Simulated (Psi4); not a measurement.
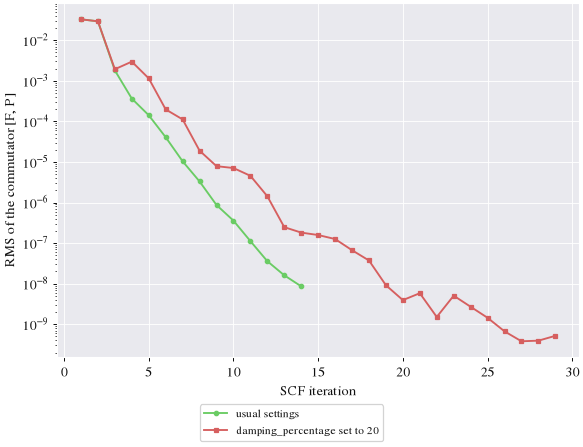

Two SCF runs that differ in one setting.
The run: F2GeH (SMILES [F][GeH][F]), multiplicity 2, by UHF MP2, 6-311G** in Psi4 1.11.

> Which runs converged, and in how many iterations?

“usual settings” converged in 14 iterations. “damping_percentage set to 20” converged in 29 iterations. Damping keeps part of the old density at each step, which slows an SCF that didn't need it. Both end at the same energy within 1 meV.

Cost: of two timed runs behind this (inputs of 4 atoms), the shorter needed 6.3 s of wall time and the longer 8.1 s, on one thread of Intel Xeon Platinum 8375C (Ice Lake). The hosts were shared, so the times are rough.
